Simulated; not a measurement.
# Simulated STM of Ir(100)-(2x1)-Ag surface alloy, part 2 of 3

What would an STM show on Ir(100)-(2x1)-Ag surface alloy at several biases?

Plane-wave DFT, PBE, built-in PAW (the session's first sound run).

So far, work function, upper face (eV): step 2 (relaxing the slab) 5.03.

**3. Band densities for the images**

This step: plane-wave DFT, PBE, built-in PAW; Tersoff-Hamann images.

In the Tersoff-Hamann model the current follows the density of the states between the Fermi level and the bias, at the tip's place. That density is a faint tail, so the mesh is dense, empty bands are added and converged tightly, and narrow windows give the spectrum.

File input.yaml:

```yaml
crystal:
  lattice:
    - [5.4305800795, 0.0, 0.0]
    - [0.0, 2.7152900398, 0.0]
    - [0.0, 0.0, 23.124]
  atoms:
    - { symbol: Ir, position: [0.25, 0.5, 0.3675834631] }
    - { symbol: Ir, position: [0.75, 0.5, 0.3675834631] }
    - { symbol: Ir, position: [0.0, 0.0, 0.4506140806] }
    - { symbol: Ir, position: [0.5, 0.0, 0.4506140806] }
    - { symbol: Ir, position: [0.2512475968, 0.5, 0.5344422485] }
    - { symbol: Ir, position: [0.7487524032, 0.5, 0.5344422485] }
    - { symbol: Ir, position: [0.0, 0.0, 0.6124797755] }
    - { symbol: Ag, position: [0.5, 0.0, 0.6321197545] }
kpoints:
  mp_grid: { grid: [12, 22, 1] }
hamiltonian:
  xc: pbe
scf:
  occupations: { method: fermi_dirac, width: 0.05 }
  convergence: { dr2_threshold: 1.0e-09 }
  n_extra_bands: 18
efield:
  axis: 3
  dipole_correction: true
  ramp_position: 0.97
  ramp_width: 0.06
output:
  band_densities:
    - { e_range: [-0.2, 0] }
    - { e_range: [-0.7, 0] }
    - { e_range: [-1.5, 0] }
    - { e_range: [0, 0.2] }
    - { e_range: [0, 0.7] }
    - { e_range: [0, 1.5] }
    - { e_range: [-2.0, -1.8] }
    - { e_range: [-1.8, -1.6] }
    - { e_range: [-1.6, -1.4] }
    - { e_range: [-1.4, -1.2] }
    - { e_range: [-1.2, -1.0] }
    - { e_range: [-1.0, -0.8] }
    - { e_range: [-0.8, -0.6] }
    - { e_range: [-0.6, -0.4] }
    - { e_range: [-0.4, -0.2] }
    - { e_range: [0.2, 0.4] }
    - { e_range: [0.4, 0.6] }
    - { e_range: [0.6, 0.8] }
    - { e_range: [0.8, 1.0] }
    - { e_range: [1.0, 1.2] }
    - { e_range: [1.2, 1.4] }
    - { e_range: [1.4, 1.6] }
    - { e_range: [1.6, 1.8] }
    - { e_range: [1.8, 2.0] }
  band_residual_tolerance: 0.0001
  dos: { projected: true, e_range: [-5, 4] }
  write_potential: true
  write_density: true
  volumetric_format: npy
```

The run is started by

```bash
$ dft run input.yaml --threads 4 --pin off --max-ram 6144MiB --backend cpu --events-out ev --progress --plain --runs-dir out
```

Numbers of over 12 decimals in the logs are rounded to 6 here.

Output:

```text
[...]
Crystal: 8 atoms, lattice volume = 340.977 Å³
Basis set: ecut = 420 eV, 6703 PW (Γ)
Bands: 87, of which v1, the nominal top of the filled ones, is band 69 counted from 1 (68 counted from 0)
Symmetry: 4 space group operations
[...]
k-points: 84 of 264
[...]
SCF iter   1: F=—  HF=-91132.665056 eV  |F-HF|=—  |Δ(HF+E_count)|=         —  Δρ=8.93e-3  dr2=2.56e0  ethr=1.77e-3  p=0.058 e·Å  D=3.07e-2 V/Å  ΔV_dip=-0.71 eV  dr2_dipole=6.08e-1  V_vac-E_F(+/−)=4.59/5.30 eV  ⟨swp⟩=7.8  Hψ=31411  notcnv=0  defer=287
[...]
SCF iter  11: F=-91132.599002 eV  HF=-91132.599002 eV  |F-HF|=2.71e-9  |Δ(HF+E_count)|=   9.66e-9  Δρ=3.44e-7  dr2=4.60e-10  ethr=1.00e-12  p=0.040 e·Å  D=2.10e-2 V/Å  ΔV_dip=-0.49 eV  dr2_dipole=1.51e-12  V_vac-E_F(+/−)=5.04/5.52 eV  ⟨swp⟩=19.6  Hψ=29369  notcnv=0
SCF 1 converged in 11 iterations: F = -91132.599002 eV  dr2 = 4.60e-10
[...]
NSCF: frozen V_eff on 6 k-points
efield: sawtooth ramp at fractional position 0.9700 (kept from the solve that this one continues, or follows in the run), width 0.0600; the density the first Hamiltonian is built on has a dipole p = 0.040 e·Å; the dipole correction subtracts the counter field D = 2.10e-2 V/Å, which shifts the + side's vacuum level by -0.49 eV against the − side's; the planar-averaged density in the ramp window peaks in size at 3.3e-6 e/Å³
[...]
SCF converged after 11 iterations
Free energy (F): -91132.599002 eV
[...]
Internal energy: -91132.512601 eV  (E = F + TS)
E sigma→0 (E₀):  -91132.555801 eV
Entropy (-TS):   -0.086401 eV (-10.800 meV/atom)
Fermi energy:    4.815383 eV
Dipole field:    D = 0.021010 V/Å  (p = 0.039591 e·Å, saw-weighted, corrected)
Work function:   Φ+ = 5.0366 eV   Φ− = 5.5225 eV
[...]
--- Band table (eV; the first three rows and the last of 84) ---
  k-point 0: bands = [... 65 lower, 4.2055, 4.2471, 4.7400, 4.8138, 4.8555, 5.2868, 5.3733, 5.6059, ... 14 higher]
  k-point 1: bands = [... 65 lower, 4.1058, 4.3633, 4.5421, 4.8748, 4.9334, 5.1952, 5.4160, 5.4245, ... 14 higher]
  k-point 2: bands = [... 65 lower, 3.9172, 4.3917, 4.4832, 4.6780, 4.9115, 5.0003, 5.1407, 5.5014, ... 14 higher]
  k-point 83: bands = [... 65 lower, 4.8270, 4.8661, 5.0249, 5.5615, 5.6113, 5.8037, 6.0044, 7.8007, ... 14 higher]
--- Band densities, each state counted as filled ---
  window                                       electrons  max residual (eV)  cut levels
  e_range: [-0.2, 0]                            2.045455             4.2e-6           0
  e_range: [-0.7, 0]                            7.462121             4.2e-6           0
  e_range: [-1.5, 0]                           15.242424             4.2e-6           0
  e_range: [0, 0.2]                             2.257576             4.9e-5           0
  e_range: [0, 0.7]                             5.924242             4.9e-5           0
  e_range: [0, 1.5]                            12.500000             4.9e-5           0
  e_range: [-2, -1.8]                           1.787879             3.0e-6           0
  e_range: [-1.8, -1.6]                         2.007576             3.0e-6           0
  e_range: [-1.6, -1.4]                         1.878788             2.8e-6           0
  e_range: [-1.4, -1.2]                         1.992424             2.9e-6           0
  e_range: [-1.2, -1]                           2.022727             3.1e-6           0
  e_range: [-1, -0.8]                           1.992424             3.0e-6           0
  e_range: [-0.8, -0.6]                         1.818182             3.0e-6           0
  e_range: [-0.6, -0.4]                         2.143939             3.1e-6           0
  e_range: [-0.4, -0.2]                         2.348485             3.0e-6           0
  e_range: [0.2, 0.4]                           1.371212             4.7e-5           0
  e_range: [0.4, 0.6]                           1.371212             4.1e-5           0
  e_range: [0.6, 0.8]                           2.325758             3.3e-5           0
  e_range: [0.8, 1]                             2.500000             3.9e-5           0
  e_range: [1, 1.2]                             1.212121             3.1e-5           0
  e_range: [1.2, 1.4]                           1.030303             4.0e-5           0
  e_range: [1.4, 1.6]                           0.734848             3.5e-5           0
  e_range: [1.6, 1.8]                           0.643939             2.5e-5           0
  e_range: [1.8, 2]                             0.393939             3.4e-5           0
```

It took 87 s on 4 threads of Intel Xeon Platinum 8259CL at 2.50GHz (Skylake/Cascade Lake), shared host; peak memory 2.7 GiB; 5.5 min of CPU time.

Numbers from this step:

```yaml
energy_at_zero_smearing: -91132.5558 eV
work_function_upper_face: 5.037 eV
work_function_lower_face: 5.522 eV
dipole_along_the_normal: 0.03959 e·Å
decay_constant_at_minus_0p2_v: 1.198 Å⁻¹
decay_constant_at_minus_0p7_v: 1.218 Å⁻¹
decay_constant_at_minus_1p5_v: 1.243 Å⁻¹
decay_constant_at_plus_0p2_v: 1.176 Å⁻¹
decay_constant_at_plus_0p7_v: 1.154 Å⁻¹
decay_constant_at_plus_1p5_v: 1.097 Å⁻¹
step_between_the_vacuum_levels: -0.4858 eV
```

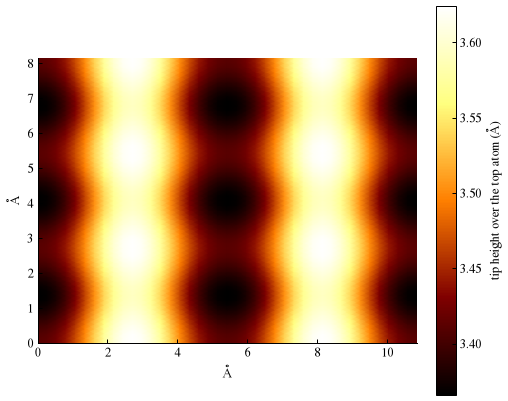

Tip height over the top atom over a1 and a2. Constant current at the density 1.542e-04 e/Å^3, sample bias +1.5 V. The cell is repeated, with its origin at the lower left corner.

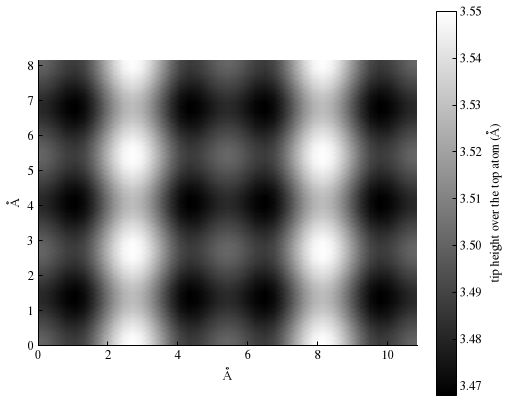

Tip height over the top atom over a1 and a2. Constant current at the density 1.765e-05 e/Å^3, sample bias -0.2 V. The cell is repeated, with its origin at the lower left corner.

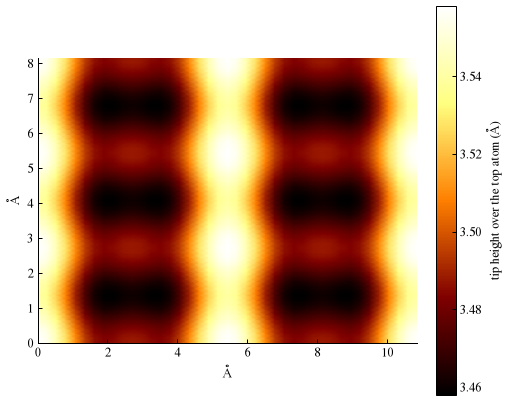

Tip height over the top atom over a1 and a2. Constant current at the density 6.585e-05 e/Å^3, sample bias -0.7 V. The cell is repeated, with its origin at the lower left corner.

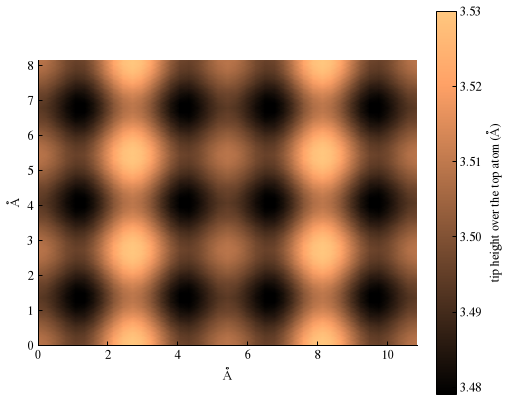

Tip height over the top atom over a1 and a2. Constant current at the density 9.806e-05 e/Å^3, sample bias -1.5 V. The cell is repeated, with its origin at the lower left corner.

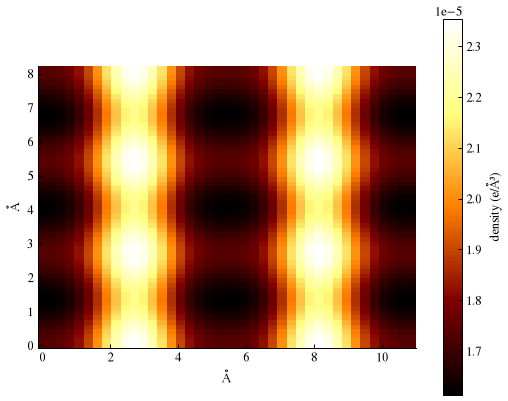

Density over a1 and a2. Constant height 3.5 Å over the top atom, sample bias +0.2 V. The cell is repeated, with its origin at the lower left corner.

Local density of states 4 A over the top atom against energy, zero at the Fermi level; values in e/(Å³ eV):

```
energy (eV)  mean over the cell  over Ag (atom 8)  over Ir (atom 7)
      -1.90              3.7e-6            5.8e-6            2.0e-6
      -1.70              5.5e-6            9.1e-6            2.1e-6
      -1.50              6.9e-6            1.0e-5            3.7e-6
      -1.30              6.1e-6            8.9e-6            3.2e-6
      -1.10              1.3e-5            1.6e-5            1.1e-5
      -0.90              1.4e-5            1.8e-5            1.1e-5
      -0.70              1.2e-5            1.6e-5            8.7e-6
      -0.50              2.4e-5            2.0e-5            3.0e-5
      -0.30              4.3e-5            3.9e-5            5.1e-5
      -0.10              2.7e-5            2.9e-5            2.6e-5
       0.10              2.9e-5            3.5e-5            2.7e-5
       0.30              1.8e-5            2.5e-5            1.4e-5
       0.50              2.6e-5            2.7e-5            2.8e-5
       0.70              6.5e-5            8.7e-5            4.9e-5
       0.90              2.8e-5            3.4e-5            2.5e-5
       1.10              3.6e-5            4.0e-5            3.4e-5
       1.30              3.1e-5            4.1e-5            2.4e-5
       1.50              6.2e-5            8.9e-5            4.1e-5
       1.70              6.6e-5            9.3e-5            4.5e-5
       1.90              1.0e-4            1.4e-4            6.8e-5
```

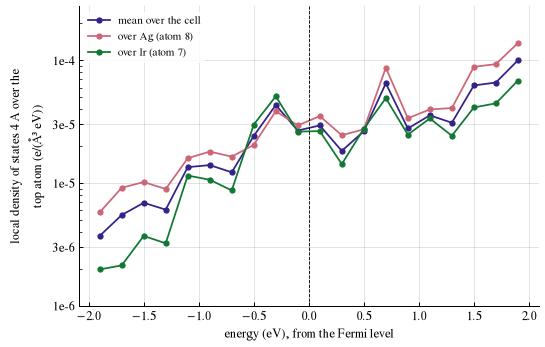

Local density of states 4 A over the top atom, plotted against energy.

States from 0 to 1.5 eV. Planar mean of the window's density against height over the top atom:

```
height over the top atom (Å)  planar mean of the window's density (e/Å³)
                        1.50                                     0.00934
                        1.75                                     0.00586
                        2.00                                     0.00358
                        2.25                                     0.00216
                        2.50                                     0.00129
                        2.75                                      7.7e-4
                        3.00                                      4.5e-4
                        3.25                                      2.6e-4
                        3.50                                      1.5e-4
                        3.75                                      8.9e-5
                        4.00                                      5.2e-5
                        4.25                                      3.0e-5
                        4.50                                      1.7e-5
                        4.75                                      9.8e-6
                        5.00                                      5.6e-6
                        5.25                                      3.2e-6
                        5.50                                      1.9e-6
                        5.75                                      1.1e-6
                        6.00                                      6.1e-7
                        6.25                                      3.5e-7
                        6.50                                      2.0e-7
                        6.75                                      1.2e-7
                        7.00                                      6.7e-8
```

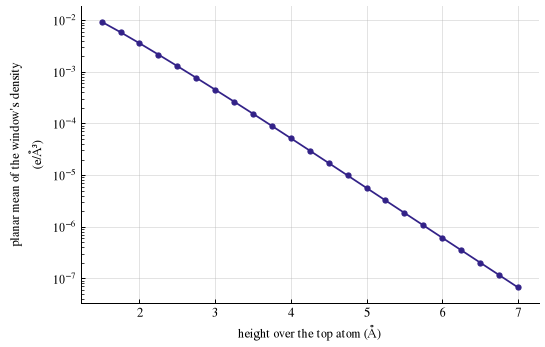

Planar mean of the window's density, plotted against height over the top atom.

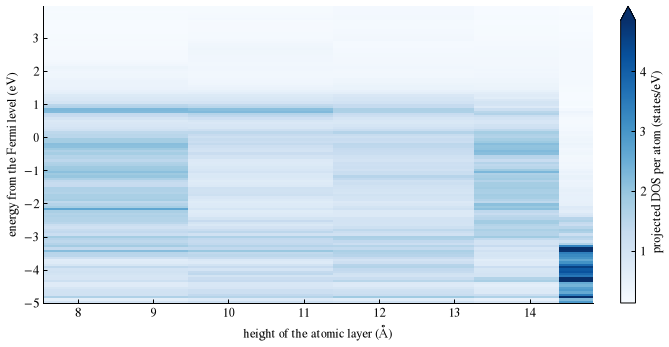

Projected DOS per atom over height of the atomic layer and energy from the Fermi level. Layers: Ir2 Ir2 Ir2 Ir Ag from below.

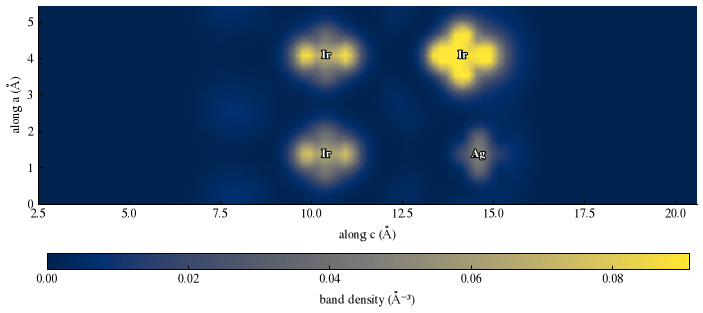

Band density in the ca plane at fractional y = 0.000, with atoms of Ir and Ag within 0.2 Å of it. The map starts off the cell's origin, so that atoms lie inside it. The far vacuum is left out of the map.

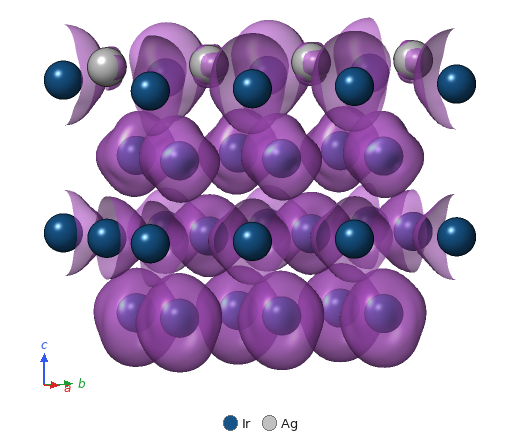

Surface of band density = 0.018 Å⁻³, which holds about 70 % of the integral of its size. 1×3×1 cells are drawn.

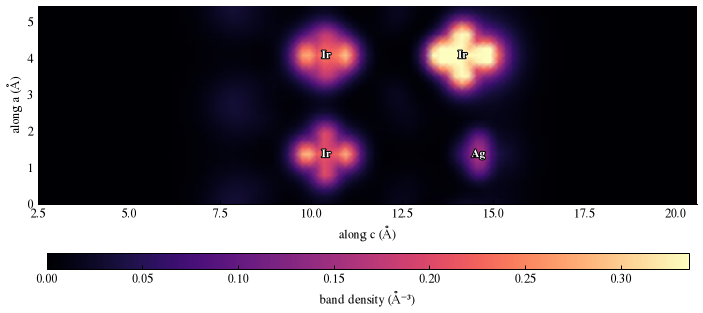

Band density in the ca plane at fractional y = 0.000, with atoms of Ir and Ag within 0.2 Å of it. The map starts off the cell's origin, so that atoms lie inside it. The far vacuum is left out of the map.

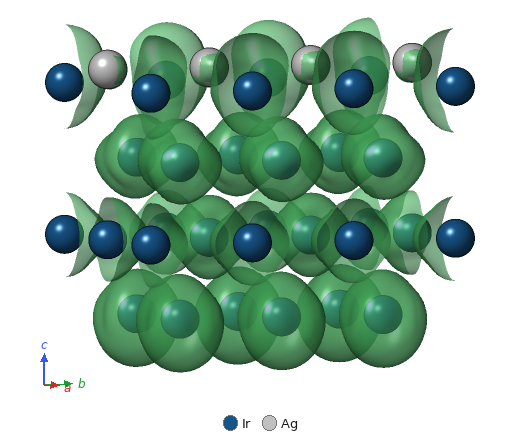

Surface of band density = 0.061 Å⁻³, which holds about 70 % of the integral of its size. 1×3×1 cells are drawn.

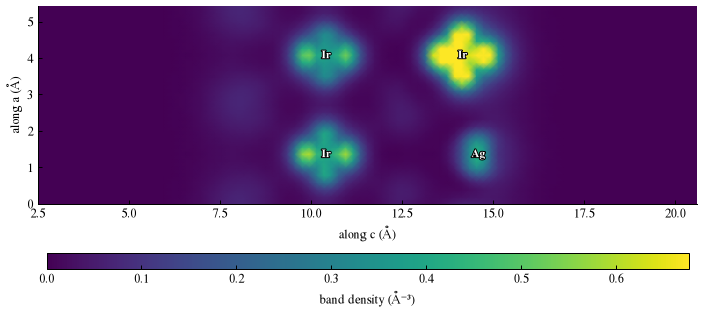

Band density in the ca plane at fractional y = 0.000, with atoms of Ir and Ag within 0.2 Å of it. The map starts off the cell's origin, so that atoms lie inside it. The far vacuum is left out of the map.

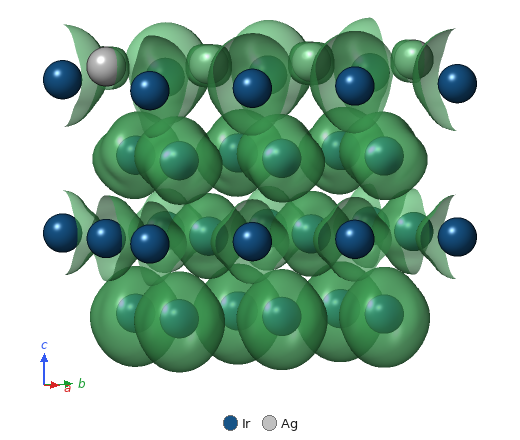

Surface of band density = 0.12 Å⁻³, which holds about 70 % of the integral of its size. 1×3×1 cells are drawn.

By hand: a state at energy E under a flat barrier decays with κ = 0.512 √(barrier in eV) Å⁻¹. For the window at +0.2 V the mean barrier is 5.04 − (+0.10) = 4.94 eV, so κ = 1.14 Å⁻¹ for states at the zone centre; the fit gives 1.18 Å⁻¹. It is larger, as for states with momentum along the surface, which decay faster.

Over the biases and setpoints the corrugation runs from 0.053 to 0.26 Å.

**4. Another functional: hamiltonian.xc = "r2scan"**

This step: plane-wave DFT, r2SCAN, built-in PAW; Tersoff-Hamann images, but for the change named below.

The geometry is kept and the functional is r2SCAN; other changes against the main runs: but for the change named below files and cutoff 420 → 500.

input.yaml, the sections that differ from step 3:

```yaml
hamiltonian:
  xc: r2scan
output:
  band_densities: [{ e_range: [-0.7, 0] }, { e_range: [0, 0.7] }]
  write_potential: true
  write_density: true
  volumetric_format: npy
# crystal, kpoints, scf, efield: as in step 3
```

Output:

```text
[...]
Crystal: 8 atoms, lattice volume = 340.977 Å³
Basis set: ecut = 500 eV, 8563 PW (Γ), exchange–correlation on 160×80×720 points (64 copies of the dense FFT grid, shifted against one another)
Bands: 87, of which v1, the nominal top of the filled ones, is band 69 counted from 1 (68 counted from 0)
Symmetry: 4 space group operations
[...]
k-points: 84 of 264
[...]
SCF iter   1: F=—  HF=-91239.216674 eV  |F-HF|=—  |Δ(HF+E_count)|=         —  Δρ=1.04e-2  dr2=1.89e0  dr2_τ=2.36e-1  ethr=1.77e-3  p=0.058 e·Å  D=3.07e-2 V/Å  ΔV_dip=-0.71 eV  dr2_dipole=3.97e-1  V_vac-E_F(+/−)=4.92/5.63 eV  ⟨swp⟩=7.9  Hψ=31433  notcnv=0  defer=305
[...]
SCF iter  16: F=-91239.351033 eV  HF=-91239.351033 eV  |F-HF|=4.07e-10  |Δ(HF+E_count)|=    0.00e0  Δρ=1.11e-7  dr2=7.46e-11  dr2_τ=7.79e-12  ethr=1.00e-12  p=0.045 e·Å  D=2.37e-2 V/Å  ΔV_dip=-0.55 eV  dr2_dipole=1.97e-14  V_vac-E_F(+/−)=5.05/5.60 eV  ⟨swp⟩=1.8  Hψ=17094  notcnv=0
SCF 1 converged in 16 iterations: F = -91239.351033 eV  dr2 = 7.46e-11
[...]
SCF converged after 16 iterations
Free energy (F): -91239.351033 eV
[...]
Internal energy: -91239.269513 eV  (E = F + TS)
E sigma→0 (E₀):  -91239.310273 eV
Entropy (-TS):   -0.081519 eV (-10.190 meV/atom)
Fermi energy:    4.702408 eV
Dipole field:    D = 0.023742 V/Å  (p = 0.044738 e·Å, saw-weighted, corrected)
Work function:   Φ+ = 5.0481 eV   Φ− = 5.5971 eV
[...]
--- Band table (eV; the first three rows and the last of 84) ---
  k-point 0: bands = [... 65 lower, 4.0319, 4.1648, 4.6445, 4.7338, 4.7586, 5.1710, 5.3013, 5.5685, ... 14 higher]
  k-point 1: bands = [... 65 lower, 4.0025, 4.2229, 4.4490, 4.7708, 4.8260, 5.0811, 5.3702, 5.3783, ... 14 higher]
  k-point 2: bands = [... 65 lower, 3.7978, 4.2709, 4.3462, 4.5705, 4.8181, 4.8789, 5.0619, 5.4268, ... 14 higher]
  k-point 83: bands = [... 65 lower, 4.6891, 4.7435, 4.9023, 5.4955, 5.5426, 5.7577, 5.9504, 7.8634, ... 14 higher]
--- Band densities, each state counted as filled ---
  window                                       electrons  max residual (eV)  cut levels
  e_range: [-0.7, 0]                            7.257576             3.4e-6           0
  e_range: [0, 0.7]                             5.575758             4.9e-4           0
```

Run time: 3.1 min. Hardware: 4 threads; peak memory 3.8 GiB.

This step gave:

```yaml
energy_at_zero_smearing: -91239.3103 eV
work_function_upper_face: 5.048 eV
work_function_lower_face: 5.597 eV
dipole_along_the_normal: 0.04474 e·Å
decay_constant_at_minus_0p7_v: 1.252 Å⁻¹
decay_constant_at_plus_0p7_v: 1.174 Å⁻¹
step_between_the_vacuum_levels: -0.5490 eV
```

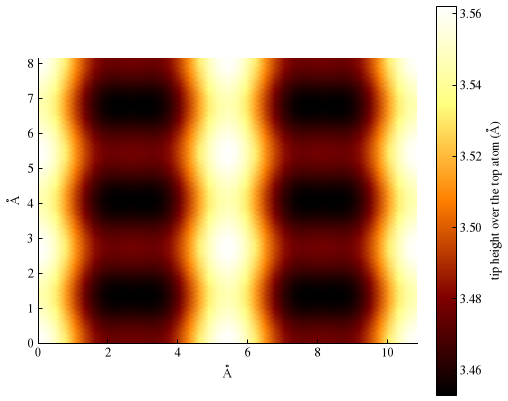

Tip height over the top atom over a1 and a2. Constant current at the density 5.849e-05 e/Å^3, sample bias -0.7 V. The cell is repeated, with its origin at the lower left corner.

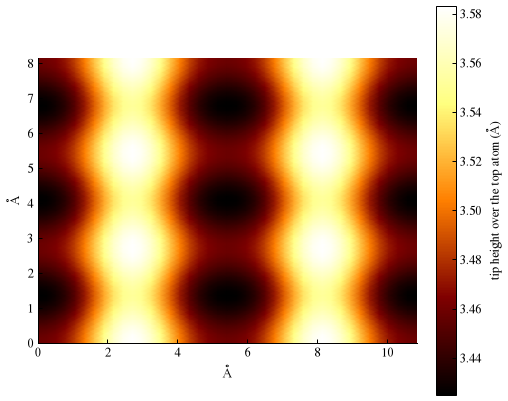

Tip height over the top atom over a1 and a2. Constant current at the density 5.856e-05 e/Å^3, sample bias +0.7 V. The cell is repeated, with its origin at the lower left corner.

The work function comes to 5.05 eV, +0.01 eV from the first level.

(Part 2 of 3 ends here.)

[Logs are printed without paths, hosts, clocks, repeated set-up lines and the standing remarks that a program may print on its own settings, such as how far it seeks lower states.]

[Hosts, paths, dates, database ids (printed as entryN), source tags and the programs' standing remarks are cut or masked in the printed files.]
